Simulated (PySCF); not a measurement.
## Run report: C₄H₉OPSi, excited-state calculation

C₄H₉OPSi, computed with TDA PBE0/def2-SVPD, vertical, gas phase, core orbitals frozen in the response (PySCF 2.14.0).

Some settings of this run were made unusual or wrong on purpose. The geometry comes from this level: GFN2-xTB, altered.

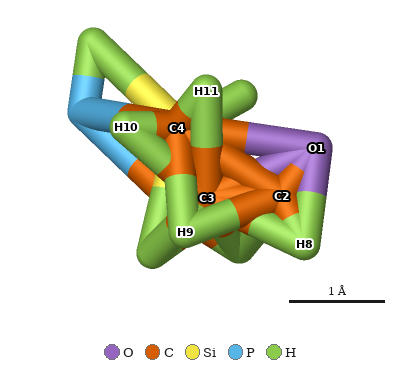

Figure 1. The structure as given in the input (stick view, seen at a tilt; atoms are numbered from 1 in the order of the input).

### Input
```
{"job": {"kind": "uv", "xc": "PBE0", "basis": "def2-SVPD", "nstates": 25, "ntriplets": 2, "tda": true, "scf": {"max_cycle": 85}}, "charge": 0, "multiplicity": 1}
O     -1.020104    -0.693979    -0.534285
C     -1.147712    -0.205318    -0.149383
C     -0.662279     0.067527     0.410159
C     -0.107532    -0.485664     0.623636
Si     0.544206    -0.095653    -0.043400
P      1.577364     0.248381     0.429618
C     -0.181747     0.610574     0.027681
H     -1.640280     0.107078    -0.213261
H     -0.964907     0.293359     0.846998
H      0.050317    -0.425578     1.173781
H     -0.289553    -1.024796     0.544187
H      0.569403    -0.452599    -0.731821
H      1.817067     0.565929    -0.184629
H      1.917237    -0.380857     0.276062
H     -0.052878     1.053243     0.372245
H     -0.412622     0.823085    -0.454627
```

The first line tells a small driver script what to run in PySCF; the rest is the geometry in Å.

Machine: 1 CPU thread, shared host.

Command:
```bash
OMP_NUM_THREADS=1 python <driver script> task.json out
```

### Output
```
final grid: 128240 points
cycle   1  E = -844.2729290667  dE =  3.286e+01  |g| = 3.903e+00  |ddm| = 1.352e+03
cycle   2  E = -822.2275884606  dE =  2.205e+01  |g| = 1.014e+01  |ddm| = 1.105e+04
cycle   3  E = -846.5071261338  dE = -2.428e+01  |g| = 7.026e-01  |ddm| = 1.122e+04
cycle   4  E = -846.5743208148  dE = -6.719e-02  |g| = 6.292e-01  |ddm| = 2.534e+02
cycle   5  E = -846.6597541171  dE = -8.543e-02  |g| = 1.489e-01  |ddm| = 1.090e+02
cycle   6  E = -846.6634026346  dE = -3.649e-03  |g| = 4.056e-02  |ddm| = 1.713e+01
cycle   7  E = -846.6636773813  dE = -2.747e-04  |g| = 1.343e-02  |ddm| = 6.325e+00
cycle   8  E = -846.6637171955  dE = -3.981e-05  |g| = 2.580e-03  |ddm| = 1.186e+00
cycle   9  E = -846.6637191121  dE = -1.917e-06  |g| = 8.494e-04  |ddm| = 5.903e-01
cycle  10  E = -846.6637195826  dE = -4.706e-07  |g| = 3.969e-04  |ddm| = 3.955e-01
cycle  11  E = -846.6637197299  dE = -1.473e-07  |g| = 1.637e-04  |ddm| = 2.463e-01
cycle  12  E = -846.6637197619  dE = -3.195e-08  |g| = 4.255e-05  |ddm| = 1.503e-01
cycle  13  E = -846.6637197640  dE = -2.148e-09  |g| = 1.097e-05  |ddm| = 5.302e-02
cycle  14  E = -846.6637197641  dE = -5.844e-11  |g| = 6.203e-06  |ddm| = 7.413e-03
converged SCF energy = -846.6637197641

Static polarisability (au): isotropic 70.559, principal 52.366 57.248 102.064

Singlet excitations
state   eV       nm        f      main configurations
  1   1.4696    843.7   0.01433   H->L 0.99
  2   2.4914    497.6   0.02302   H->L+1 0.97
  3   2.6840    461.9   0.00375   H->L+2 0.99
  4   2.9227    424.2   0.00393   H->L+3 0.95
  5   3.3214    373.3   0.00981   H->L+4 0.97
  6   3.6022    344.2   0.01437   H-1->L 0.97
  7   3.9502    313.9   0.03592   H->L+5 0.94
  8   4.2177    294.0   0.03622   H->L+6 0.77, H->L+7 0.14
  9   4.4602    278.0   0.16311   H->L+7 0.71, H->L+6 0.17
 10   4.5959    269.8   0.02779   H-1->L+1 0.66, H->L+8 0.23
 11   4.6424    267.1   0.03158   H->L+8 0.58, H-1->L+1 0.24, H-1->L+2 0.11
 12   4.8003    258.3   0.04064   H-2->L 0.90
 13   4.8914    253.5   0.00298   H-1->L+2 0.78, H->L+8 0.10
 14   5.0195    247.0   0.02852   H-1->L+3 0.81
 15   5.1280    241.8   0.01947   H->L+9 0.69, H-1->L+4 0.16
 16   5.2336    236.9   0.02538   H->L+10 0.66, H-3->L 0.17
 17   5.3100    233.5   0.04260   H-3->L 0.69, H->L+10 0.13, H->L+9 0.09
 18   5.4279    228.4   0.00104   H-1->L+4 0.71, H->L+10 0.13, H->L+9 0.12
 19   5.7153    216.9   0.00577   H->L+11 0.90
 20   5.8393    212.3   0.03155   H-2->L+1 0.92
 21   5.9643    207.9   0.00498   H-1->L+5 0.82, H->L+12 0.09
 22   6.0397    205.3   0.02494   H-2->L+2 0.85, H->L+12 0.08
 23   6.1661    201.1   0.00717   H->L+12 0.76, H-2->L+2 0.10
 24   6.2424    198.6   0.01362   H-2->L+3 0.84
 25   6.2773    197.5   0.02167   H-3->L+1 0.66, H-1->L+6 0.17

Triplet excitations (Tamm-Dancoff, eV): 1.2813 2.3450
```

### Outcome

| quantity | value |
| --- | --- |
| outcome | converged |
| total energy | −846.663720 hartree |
| HOMO | −3.00 eV |
| LUMO | −0.36 eV |
| dipole moment | 3.20 D |
| mean polarisability | 70.56 a.u. |
| lowest singlet excitation | 1.47 eV |
| wall time | 85 s |
| peak memory | 0.85 GiB |

Some settings of this run were drawn to be unusual or wrong. It converged; results that depend on the unusual settings are not reference values.

Hardware: one thread of Arm Neoverse N1. The machine was shared with other jobs.
